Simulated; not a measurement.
## Ag(110) / 1 × (1 Al(110), 1 Ag(110)) / Ag(110): do interface resistances add?

Wanted: transmission through repeats of Ag(110) / 1 × (1 Al(110), 1 Ag(110)) / Ag(110).

Calculated with an electronic-structure code; plane-wave DFT, PBE, PAW files; ballistic transport by layer matching (Landauer), zero bias.

## (1) The structure

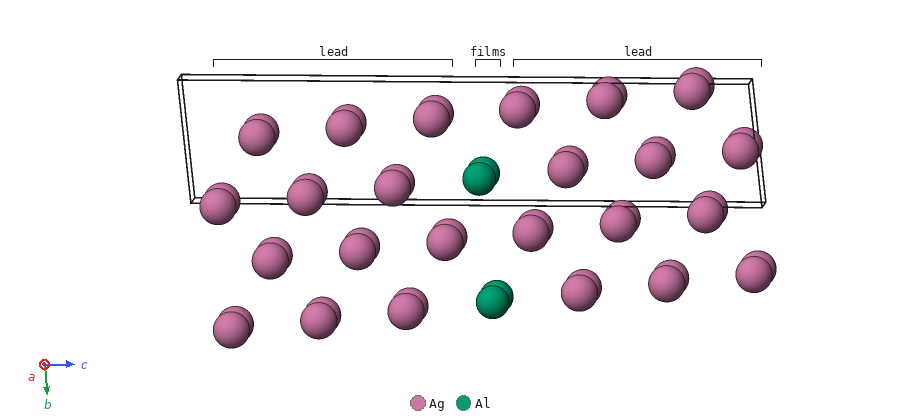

The cell as given, from the side, with the c axis across the page (silver pink, aluminium teal). 2×2×1 cells are drawn.

The cell holds 13 atoms: 12 Ag and 1 Al. Its edges and angles: a = 2.889 Å, b = 4.086 Å, c = 18.907 Å, α = 83.8°, β = 85.6°, γ = 90.0°. It derives from Ag and Al. Regions: lead, 12 atoms (12 Ag); films, 1 atom (1 Al). The structure is stacked along c, and the current runs across the ab planes.

## (2) With 1 film

The film is laid into the lead at the lead's in-plane lattice, and the cell closes on the lead's own image. The mesh across the current, 26×18, is finer than the density's, because channels open and close sharply across the zone. Energies from -1 to 1 eV in steps of 0.036 eV cover the slope of the Fermi function at 300 K, so the program can form a conductance.

Input file input.yaml:

```yaml
crystal:
  lattice:
    - [2.8893797293, 0.0, 0.0]
    - [0.0, 4.0862, 0.0]
    - [1.4446898646, 2.0431, 18.7407973908]
  atoms:
    - { symbol: Ag, position: [0.9807280097, 0.9807280097, 0.0385439807] }
    - { symbol: Ag, position: [0.442184029, 0.442184029, 0.115631942] }
    - { symbol: Ag, position: [0.9036400483, 0.9036400483, 0.1927199033] }
    - { symbol: Ag, position: [0.3650960677, 0.3650960677, 0.2698078647] }
    - { symbol: Ag, position: [0.826552087, 0.826552087, 0.346895826] }
    - { symbol: Ag, position: [0.2880081063, 0.2880081063, 0.4239837873] }
    - { symbol: Al, position: [0.75, 0.75, 0.5] }
    - { symbol: Ag, position: [0.2119918937, 0.2119918937, 0.5760162127] }
    - { symbol: Ag, position: [0.673447913, 0.673447913, 0.653104174] }
    - { symbol: Ag, position: [0.1349039323, 0.1349039323, 0.7301921353] }
    - { symbol: Ag, position: [0.5963599517, 0.5963599517, 0.8072800967] }
    - { symbol: Ag, position: [0.057815971, 0.057815971, 0.884368058] }
    - { symbol: Ag, position: [0.5192719903, 0.5192719903, 0.9614560193] }
kpoints:
  mp_grid: { grid: [13, 9, 2] }
hamiltonian:
  xc: pbe
scf:
  occupations: { method: fermi_dirac, width: 0.1 }
output:
  transmission: { leads: [[0, 1]], kmesh: [26, 18], e_range: [-1.0, 1.0], de: 0.036 }
  write_potential: true
  write_density: true
  volumetric_format: npy
  elf: true
```

On the command line:

```console
> dft run input.yaml --threads 4 --pin off --max-ram 8192MiB --backend cpu --events-out ev --progress --plain --runs-dir out
```

Numbers of over 12 decimals in the logs are rounded to 6 here.

The program printed:

```text
Warning: crystal.symmetry: narrowed to the stabiliser of the k-point mesh — unitary ops 8 → 2; excluded 6 operations that carry a point of the 13×9×2 mesh (shift [0, 0, 0]) off the mesh (the run samples exactly the mesh kpoints.mp_grid names, as under crystal.symmetry.detect: false, and its converged state has the mesh's symmetry, not the crystal's; ε∞, the Born charges and the force constants of a linear response (`dielectric:` by the response, `phonons.method: dfpt`) are averaged over those of the crystal's operations that the state keeps within a tolerance, where `mesh_tensors`, `unaveraged_element` or `gamma_mean_max_change_ev_ang2` stands beside them; [rest of the remark cut]
Engine: dft, aarch64-unknown-linux-gnu
Pseudopotentials: kind: paw
Pseudopotential: Ag, paw, valence charge 19, recommended cutoff 420 eV (normal), Ag.paw
Pseudopotential: Al, paw, valence charge 3, recommended cutoff 420 eV (normal), Al.paw
Functional definition: PBE
  parameter kappa = 0.804
  parameter beta = 0.066725
  exchange = pbe_x(kappa = kappa, mu = beta*pi^2/3)
  correlation = pbe_c(beta = beta)
Crystal: 13 atoms, lattice volume = 221.265 Å³
Basis set: ecut = 420 eV, 4317 PW (Γ)
Bands: 139, of which v1, the nominal top of the filled ones, is band 116 counted from 1 (115 counted from 0)
Symmetry: 2 space group operations
k-points: 118 of 234
Non-local potential: Ag, projectors of the file, l = 0: 3, l = 1: 2, l = 2: 2, l = 3: 1
Non-local potential: Al, projectors of the file, l = 0: 2, l = 1: 2, l = 2: 1
PAW form: soft (Blöchl's): semilocal exchange-correlation on the pseudo side does not see the compensation charge
PAW one-centre angular grid: Ag, 590 points (default); XC on 64 Gauss nodes
PAW one-centre angular grid: Al, 110 points (default); XC on 64 Gauss nodes
Initial density: superposition of atomic densities (neutral atoms: chi_scale 0, normalization atom), corrected by the library's trained network
Initial wavefunctions: pseudopotential atomic-orbital guess
Functional: x = pbe(κ = 0.804, μ = 0.219515), c = pbe(β = 0.066725)
SCF iter   1: F=—  HF=-91624.249935 eV  |F-HF|=—  |Δ(HF+E_count)|=         —  Δρ=1.43e-3  dr2=2.09e-2  ethr=1.77e-3  ⟨swp⟩=4.9  Hψ=50561  notcnv=0  defer=671
preconditioner: auto → Kerker (q_TF=auto, 2.748 Å⁻¹)  [metal: Δε(μ)=0.034 eV  Ē_g=10.411 eV  σ=0.100 eV  W_gap=0.08  n_scr=84 (ndim 8)  ℏωp=29.0 eV  f_vac=0.000  D(μ)=3.27/eV (n_scr^D=16)]
SCF iter   2: F=—  HF=-91624.254341 eV  |F-HF|=—  |Δ(HF+E_count)|=   4.41e-3  Δρ=7.84e-4  dr2=1.09e-2  ethr=9.03e-6  ⟨swp⟩=2.1  Hψ=24476  notcnv=0  defer=888
SCF iter   3: F=—  HF=-91624.254079 eV  |F-HF|=—  |Δ(HF+E_count)|=   2.62e-4  Δρ=3.04e-4  dr2=3.27e-3  ethr=4.72e-6  ⟨swp⟩=1.1  Hψ=14918  notcnv=0  defer=888
SCF iter   4: F=—  HF=-91624.253816 eV  |F-HF|=—  |Δ(HF+E_count)|=   2.63e-4  Δρ=1.79e-4  dr2=2.91e-4  ethr=1.42e-6  ⟨swp⟩=1.5  Hψ=15008  notcnv=0  defer=888
SCF iter   5: F=—  HF=-91624.253823 eV  |F-HF|=—  |Δ(HF+E_count)|=   6.92e-6  Δρ=4.83e-5  dr2=4.26e-5  ethr=1.26e-7  ⟨swp⟩=1.2  Hψ=14931  notcnv=0  defer=888
SCF iter   6: F=—  HF=-91624.254089 eV  |F-HF|=—  |Δ(HF+E_count)|=   2.66e-4  Δρ=2.03e-5  dr2=7.27e-6  ethr=1.84e-8  ⟨swp⟩=1.0  Hψ=14912  notcnv=0  defer=888
SCF iter   7: F=—  HF=-91624.254089 eV  |F-HF|=—  |Δ(HF+E_count)|=   3.38e-7  Δρ=1.43e-5  dr2=8.88e-7  ethr=3.15e-9  ⟨swp⟩=1.5  Hψ=18479  notcnv=0  defer=888
SCF iter   8: F=—  HF=-91624.254089 eV  |F-HF|=—  |Δ(HF+E_count)|=   1.14e-7  Δρ=4.01e-6  dr2=2.16e-7  ethr=3.84e-10  ⟨swp⟩=2.2  Hψ=22978  notcnv=0  defer=888
SCF iter   9: F=-91624.254089 eV  HF=-91624.254089 eV  |F-HF|=1.39e-8  |Δ(HF+E_count)|=   1.45e-8  Δρ=1.35e-6  dr2=1.63e-8  ethr=4.33e-11  ⟨swp⟩=7.8  Hψ=54474  notcnv=0
SCF 1 converged in 9 iterations: F = -91624.254089 eV  dr2 = 1.63e-8
  greatest PAW one-centre occupation: 1.000 electrons in one spin orbital (limit 2), on the Ag atom at site 7 (counted from 0), in its partial waves of l = 0
transmission: 570 of 5664 steps passed
transmission: 1138 of 5664 steps passed
[...]
transmission: 5664 of 5664 steps passed
SCF converged after 9 iterations
Free energy (F): -91624.254089 eV
Harris-Foulkes:  -91624.254089 eV  (|F-HF|=1.39e-8)
Internal energy: -91624.143645 eV  (E = F + TS)
E sigma→0 (E₀):  -91624.198867 eV
Entropy (-TS):   -0.110444 eV (-8.496 meV/atom)
Fermi energy:    16.764744 eV
--- Per-component energies (eV) ---
  E_band       = -2940.417359
  E_kinetic    = 6351.331392
  E_local      = -32012.888566  (includes V_loc(G=0)·N_el)
  E_nonlocal   = 966.447576
  E_hartree    = 14771.100362
  E_xc         = -2260.890101
  E_vxc        = -2851.671869  (∫ρ·V_xc dr)
  E_paw        = -47287.862228  (= ΣΔE_a)
  E_vpaw       = -4935.857401  (= ΣTr[D̂ρ^β])
  E_aug_tail   = 0.003917  (compensation charges beyond the density's cutoff)
  E_ewald      = -32151.385997
  E_smearing   = -0.110444  (= −TS)
  E_closure    = -0.000000  (closes the sum)
  Σ components = -91624.254089   (vs F -91624.254089, Δ=0.00e0)
--- Band table (eV; the first three rows and the last of 118) ---
  k-point 0: bands = [... 112 lower, 13.9431, 14.8435, 15.2255, 17.2721, 17.9157, 18.2102, 18.5033, 19.8858, ... 19 higher]
  k-point 1: bands = [... 112 lower, 13.9427, 14.1617, 16.2474, 16.5962, 17.2228, 18.9151, 19.0891, 19.5590, ... 19 higher]
  k-point 2: bands = [... 112 lower, 13.8856, 14.8053, 15.2526, 16.4350, 17.7013, 17.8850, 18.3220, 18.9364, ... 19 higher]
  k-point 117: bands = [... 112 lower, 16.0318, 16.7410, 17.0271, 17.2074, 17.3134, 17.8259, 18.0461, 18.5042, ... 19 higher]
--- Transmission ---
  basis      : 101 plane waves across, 24 finite elements along
  points     : 236, standing for a mesh of 26 x 18
  filling    : by the input's occupations and mesh, since the crystals that have channels conduct as metals do. If one of these is a semiconductor, that mesh has misplaced its level
  energies   : 56 from -1.000000 to 0.980000 eV about the Fermi level, 0.036000 eV apart; the leads are filled to 0.000000 eV, and channels, transmission and decay are at 0.008000 eV
  crystal 0  : Ag1, at the sites [0, 1], period 1.4447 Å, over 17.34 Å; its Hamiltonian steps by up to 3.2 meV
    offset         : up to 0.0000 Å between an atom of the period and one for which it stands
    filled         : 1.2 meV over the level at which it is neutral
    channels       : 1.382479e0 a spin
    conductance    : 9.0443e14 S/m² at 300 K; may be off by some 0.0 % by where its bands' edges are placed, 4.8 % from the k-mesh, 0.0 % from the distance to neutral
    slowest decay  : 0.0625 /Å at (0.0769, 0.5000)
  junction   : crystal 0 to crystal 0, 0.70 to 17.99 Å
    transmission   : 1.133950e0 a spin
    conductance    : 7.4209e14 S/m² at 300 K (7.2742e14 on every other point, 7.4190e14 on every other energy)
    error estimate : 0.0 % from the energy spacing and 0.0 % from band edges of the leads and from resonances (wavevectors taken as independent; lower de), 3.4 % from the k-mesh, 0.2 % from the steps of its leads' Hamiltonians or their offsets (lay more layers), 0.0 % from the distance to neutral
    resistance     : 2.4189e-4 Ω µm² beyond half of each lead's own
```

It took 8.2 min on 4 threads of Arm Neoverse V2, shared host; peak memory 2.4 GiB.

This step gave:

```yaml
free_energy: -91624.2541 eV
energy_at_zero_smearing: -91624.1989 eV
fermi_energy: 16.76 eV
cell_area: 11.81 Å²
step_of_the_lead_s_potential: 3.2 meV
ballistic_conductance_of_the_lead: 9.04e14 S/m²
estimated_errors_of_the_lead_s_conductance: 0, 4.8, 0 % (band edges, k-mesh, distance from neutral)
lead_conductance_per_cell: 1.378 G₀
conductance_of_the_junction: 7.42e14 S/m²
junction_conductance_per_cell: 1.131 G₀
estimated_errors_of_the_junction_s_conductance: 0, 0, 3.4, 0.2, 0 % (energy step, band edges, k-mesh, leads' steps, distance from neutral)
area_resistance_that_the_stack_adds_contact_term_taken_off_spin_by_spin: 0.2419 fΩ m²
```

Per spin. Transmission, zone mean against energy, zero at the Fermi level:

| energy (eV) | transmission, zone mean |
| --- | --- |
| -1.000 | 1.03 |
| -0.784 | 1.05 |
| -0.604 | 1.06 |
| -0.388 | 1.11 |
| -0.208 | 1.12 |
| 0.008 | 1.13 |
| 0.044 | 1.13 |
| 0.188 | 1.12 |
| 0.296 | 1.14 |
| 0.404 | 1.13 |
| 0.584 | 1.13 |
| 0.656 | 1.13 |
| 0.800 | 1.13 |

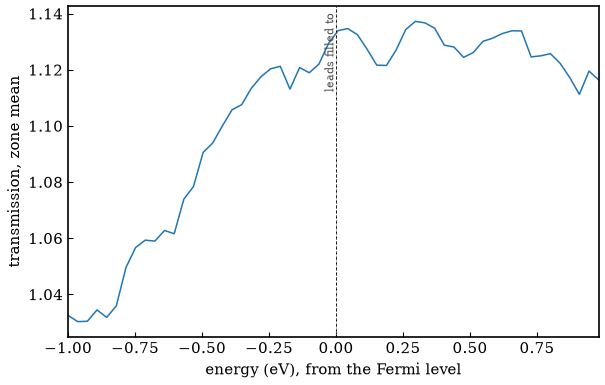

Transmission, zone mean against energy.

Per spin. Table of open channels, zone mean, lead by energy, zero at the Fermi level:

| energy (eV) | open channels, zone mean, lead |
| --- | --- |
| -1.000 | 1.18 |
| -0.784 | 1.23 |
| -0.604 | 1.24 |
| -0.388 | 1.37 |
| -0.208 | 1.37 |
| 0.008 | 1.38 |
| 0.188 | 1.41 |
| 0.404 | 1.45 |
| 0.584 | 1.42 |
| 0.800 | 1.47 |

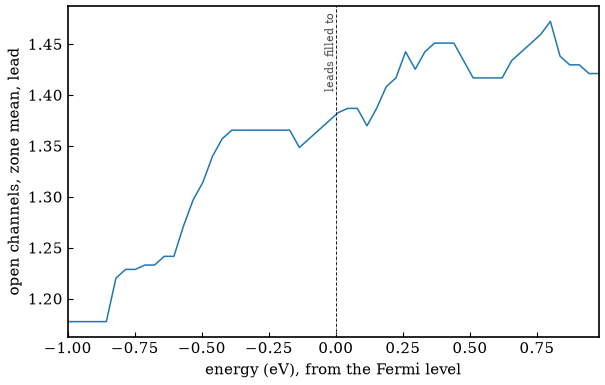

Open channels, zone mean, lead, plotted against energy.

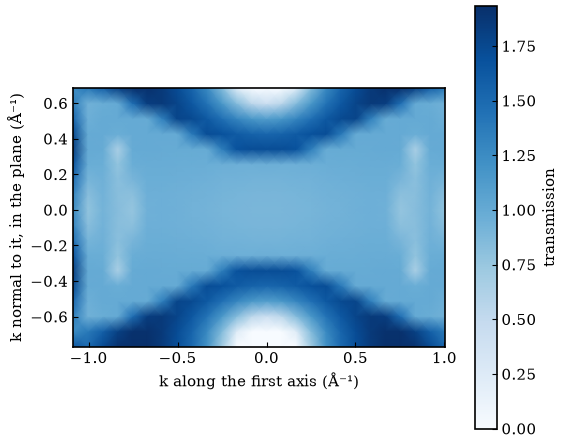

Transmission over k1 and k2. At 0.0080 eV from the Fermi level.

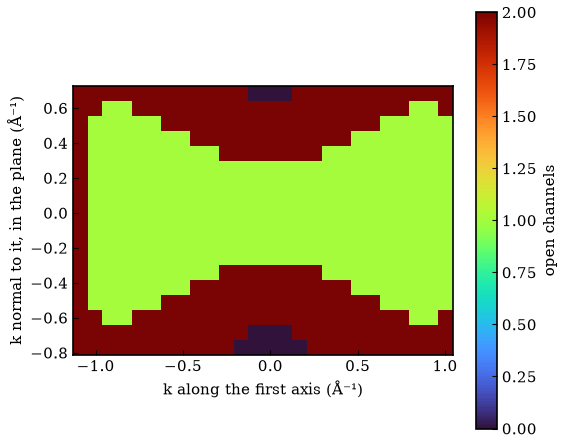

Open channels over k1 and k2. At 0.0080 eV from the Fermi level.

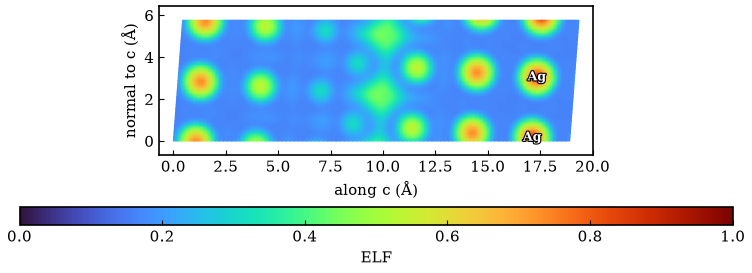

ELF in the ca plane at fractional y = 0.058, with atoms of Ag within 0.2 Å of it. It is the smooth field of the valence electrons, not physical close to the nuclei.

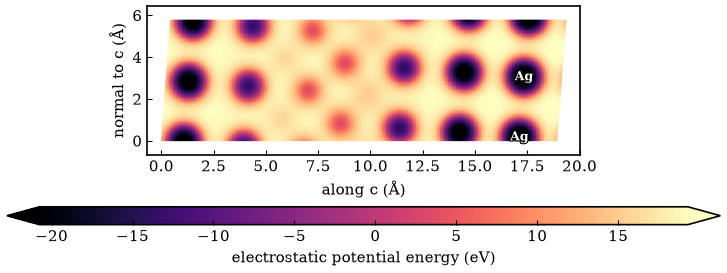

Electrostatic potential energy in the ca plane at fractional y = 0.058, with atoms of Ag within 0.2 Å of it. With pseudopotentials it is smooth inside the atoms' cores, unlike the true potential.

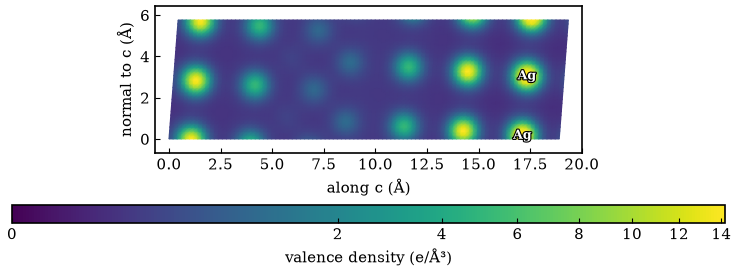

Valence density in the ca plane at fractional y = 0.058, with atoms of Ag within 0.2 Å of it. It is the smooth field of the valence electrons, not physical close to the nuclei. The colour scale is stretched toward low values.

The lead's potential steps by 3.2 meV from period to period, small in itself. The program estimates the junction's conductance to 3.4 % from the k-mesh, 0 % from the leads' distance from neutral and 0.2 % from their steps.

By hand: 1/G − 1/G_lead = 1/0.7421 − 1/0.9044 = 0.242 fΩ m² with G in 10¹⁵ S/m².

## (3) With 2 films, bilayers 2

The stack now holds 2 films; the k-mesh follows the cell, and the energies span -0.27 to 0.27 eV.

System of this step: Ag(110) / 2 × (1 Al(110), 1 Ag(110)) / Ag(110). The cell holds 15 atoms: 13 Ag and 2 Al. Cell: a = 2.889 Å, b = 4.086 Å, c = 21.735 Å, α = 84.6°, β = 86.2°, γ = 90.0°. It derives from Ag and Al. Regions: lead, 12 atoms (12 Ag); films, 3 atoms (2 Al and 1 Ag). The structure is stacked along c, and the current runs across the ab planes.

Input file input.yaml:

```yaml
crystal:
  lattice:
    - [2.8893797293, 0.0, 0.0]
    - [0.0, 4.0862, 0.0]
    - [1.4446898646, 2.0431, 21.5900062706]
  atoms:
    - { symbol: Ag, position: [0.9832713126, 0.9832713126, 0.0334573748] }
    - { symbol: Ag, position: [0.4498139378, 0.4498139378, 0.1003721245] }
    - { symbol: Ag, position: [0.9163565629, 0.9163565629, 0.1672868741] }
    - { symbol: Ag, position: [0.3828991881, 0.3828991881, 0.2342016238] }
    - { symbol: Ag, position: [0.8494418133, 0.8494418133, 0.3011163734] }
    - { symbol: Ag, position: [0.3159844384, 0.3159844384, 0.3680311231] }
    - { symbol: Al, position: [0.7829922192, 0.7829922192, 0.4340155616] }
    - { symbol: Ag, position: [0.25, 0.25, 0.5] }
    - { symbol: Al, position: [0.7170077808, 0.7170077808, 0.5659844384] }
    - { symbol: Ag, position: [0.1840155616, 0.1840155616, 0.6319688769] }
    - { symbol: Ag, position: [0.6505581867, 0.6505581867, 0.6988836266] }
    - { symbol: Ag, position: [0.1171008119, 0.1171008119, 0.7657983762] }
    - { symbol: Ag, position: [0.5836434371, 0.5836434371, 0.8327131259] }
    - { symbol: Ag, position: [0.0501860622, 0.0501860622, 0.8996278755] }
    - { symbol: Ag, position: [0.5167286874, 0.5167286874, 0.9665426252] }
kpoints:
  mp_grid: { grid: [13, 9, 2] }
hamiltonian:
  xc: pbe
scf:
  occupations: { method: fermi_dirac, width: 0.1 }
output:
  transmission:
    leads: [[0, 1]]
    kmesh: [26, 18]
    e_range: [-0.27, 0.27]
    de: 0.036
  write_potential: true
  write_density: true
  volumetric_format: npy
```

The program printed:

```text
[...]
Crystal: 15 atoms, lattice volume = 254.904 Å³
Basis set: ecut = 420 eV, 5003 PW (Γ)
Bands: 152, of which v1, the nominal top of the filled ones, is band 127 counted from 1 (126 counted from 0)
Symmetry: 2 space group operations
k-points: 118 of 234
[...]
--- Transmission ---
  basis      : 101 plane waves across, 27 finite elements along
  points     : 236, standing for a mesh of 26 x 18
[...]
filled         : 18.5 meV over the level at which it is neutral
    channels       : 1.382479e0 a spin
[...]
slowest decay  : 0.0725 /Å at (0.0769, 0.5000)
  junction   : crystal 0 to crystal 0, 0.70 to 20.84 Å
    transmission   : 9.242879e-1 a spin
[...]
resistance     : 5.4560e-4 Ω µm² beyond half of each lead's own
[key lines of the parts left out:]
SCF converged after 9 iterations
Free energy (F): -99752.379795 eV
Fermi energy:    16.312895 eV
```

Wall time 4.6 min (4 threads); peak memory 3 GiB.

This step gave:

```yaml
free_energy: -99752.3798 eV
energy_at_zero_smearing: -99752.3176 eV
fermi_energy: 16.31 eV
step_of_the_lead_s_potential: 2.8 meV
ballistic_conductance_of_the_lead: 9.06e14 S/m²
estimated_errors_of_the_lead_s_conductance: 0, 4.8, 0.2 % (band edges, k-mesh, distance from neutral)
lead_conductance_per_cell: 1.380 G₀
conductance_of_the_junction: 6.06e14 S/m²
junction_conductance_per_cell: 0.9237 G₀
estimated_errors_of_the_junction_s_conductance: 0.1, 0, 3.3, 0.4, 0.1 % (energy step, band edges, k-mesh, leads' steps, distance from neutral)
area_resistance_that_the_stack_adds_contact_term_taken_off_spin_by_spin: 0.5456 fΩ m²
```

Per spin. Table of transmission, zone mean by energy, zero at the Fermi level:

```csv
energy (eV),"transmission, zone mean"
-0.270,0.935
-0.234,0.927
-0.198,0.923
-0.162,0.912
-0.126,0.918
-0.090,0.928
-0.054,0.922
-0.018,0.930
0.018,0.924
0.054,0.921
0.090,0.916
0.126,0.907
0.162,0.905
0.198,0.900
0.234,0.887
0.270,0.901
```

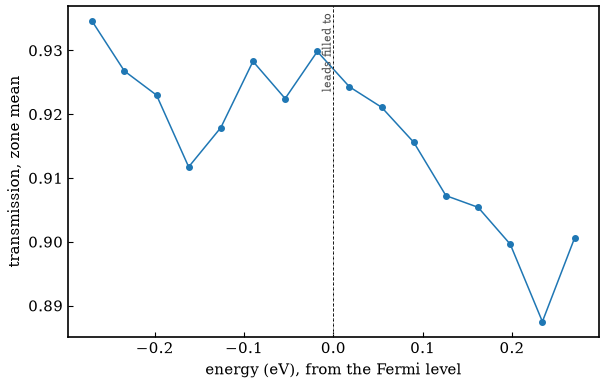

Transmission, zone mean, plotted against energy.

The conductance of the junction is 6.1e14 S/m², 18 % under the 7.4e14 S/m² of the last finished run.

[end of part 1 of 3]

[Logs are printed without paths, hosts, clocks, repeated set-up lines and the standing remarks that a program may print on its own settings, such as how far it seeks lower states.]

[Hosts, paths, dates, database ids (printed as entryN), source tags and the programs' standing remarks are cut or masked in the printed files.]
